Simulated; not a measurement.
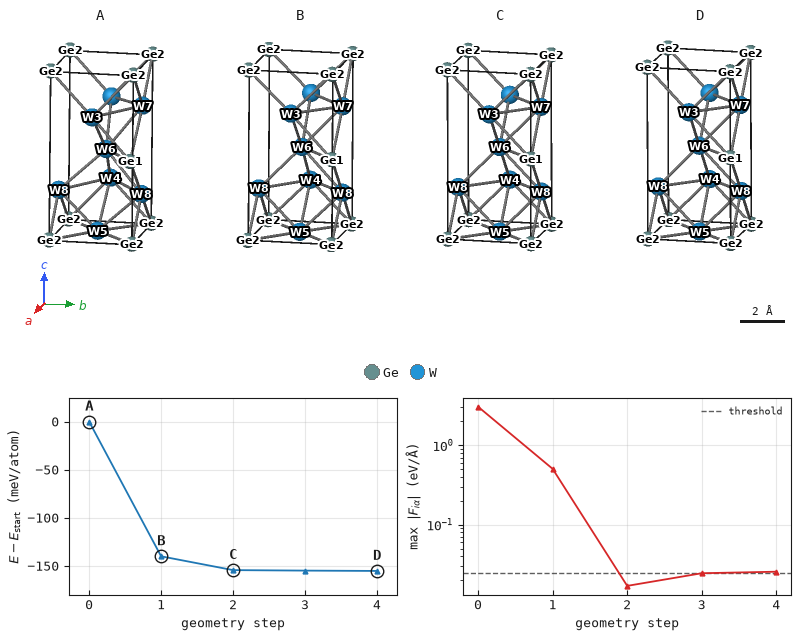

Frames of a relaxation of solid GeW3 (a generated structure, set up in P1) (coarse preliminary run), marked on the history of the run. A ball-and-stick model of the cell of the calculation, seen slightly off an axis.

Theory: DFT PBE, scalar-relativistic, plane waves, PAW.

The input:
```yaml
crystal:
  lattice:
    - [-3.9455448952, 0.0759144086, -0.0598484655]
    - [-0.0598484655, -0.0295755568, -3.9511375848]
    - [0.1518288173, -7.992044642, -0.0591511135]
  atoms:
    - { symbol: Ge, position: [0.9854095314, -0.0336645034, 0.4903347934] }
    - { symbol: Ge, position: [1.0023351902, 1.58718e-05, 0.0042595537] }
    - { symbol: W, position: [-0.0097605972, 0.5038264031, 0.7404314264] }
    - { symbol: W, position: [0.0148652447, 0.505030628, 0.2627192787] }
    - { symbol: W, position: [0.5104371778, 0.4706370894, 1.0094635678] }
    - { symbol: W, position: [0.4862140937, 0.5598012827, 0.491893434] }
    - { symbol: W, position: [0.4605536667, 0.9891127993, 0.7560426054] }
    - { symbol: W, position: [0.5499456926, 1.0052404292, 0.2448553404] }
basis:
  ecutwfc: 420
kpoints:
  mp_grid: { grid: [6, 6, 4] }
hamiltonian:
  xc: pbe
scf:
  occupations: { method: gaussian, width: 0.2 }
  lower_state_search: "off"
output:
  forces: true
  stress: true
  eigenvalues: true
relax:
  adjacent_minimum: "off"
  f_tol: 0.025
  max_steps: 60
  cell: { stress_tol: 0.25 }
```

Command:
```bash
dft run input.yaml --threads 1 --pin off --max-ram 2560MiB --backend cpu --events-out ev --progress --plain --runs-dir out
```

**Describe the path.**

The run was cut off at its time limit before the relaxation converged, so the last structure is only a point on the way. W6 moves most relative to the cell: 0.25 Å roughly along [1 −3 0]. Largest moves by element: W 0.25 Å, Ge 0.17 Å. The volume changes by +1.7 %, with a 3.947 → 3.945 Å (0.0 %), b 3.952 → 3.938 Å (−0.3 %), c 7.994 → 8.149 Å (+1.9 %), α 89.2° → 90.0°, β 92.2° → 90.0°, γ 88.3° → 90.0°. Some distances before and after: Ge1–W6 3.112 → 2.784 Å, Ge1–W6 (another image) 2.509 → 2.790 Å, Ge1–W8 2.559 → 2.833 Å, W4–W6 2.577 → 2.820 Å. Within 0.06 Å the space group is P1 at the start and P4/mmm at the end; at a tighter tolerance small leftover displacements or strains of the cell lower it. After 4 geometry steps the energy has fallen by 155 meV per atom. The largest force component goes from 3.1 to 0.026 eV/Å. The pressure goes from 9.73 to −0.37 GPa. From step 0 to 1: W6 moves most (0.20 Å), volume +3.1 %, energy −140 meV per atom. From step 1 to 2: W8 moves most (0.09 Å), volume −1.7 %, energy −14.3 meV per atom. From step 2 to 4: volume +0.4 %, energy −0.9 meV per atom.

| step | E − E(0), meV/atom | largest force component, eV/Å | pressure, GPa | volume, Å³/atom |
| --- | --- | --- | --- | --- |
| 0 | 0.00 | 3.0615 | 9.73 | 15.564 |
| 1 | -139.97 | 0.5051 | -2.93 | 16.039 |
| 2 | -154.32 | 0.0170 | 0.67 | 15.760 |
| 3 | -154.83 | 0.0245 | -0.13 | 15.809 |
| 4 | -155.19 | 0.0256 | -0.37 | 15.825 |

Time and hardware: the PBE cell relaxation behind this (8 atoms in its input) was stopped at its time limit after 9.6 min of wall time on one thread of Intel Xeon at 2.5 GHz (Skylake/Cascade Lake), with a peak memory of 0.71 GiB. The host was shared, so the time is rough. The program was a development build.
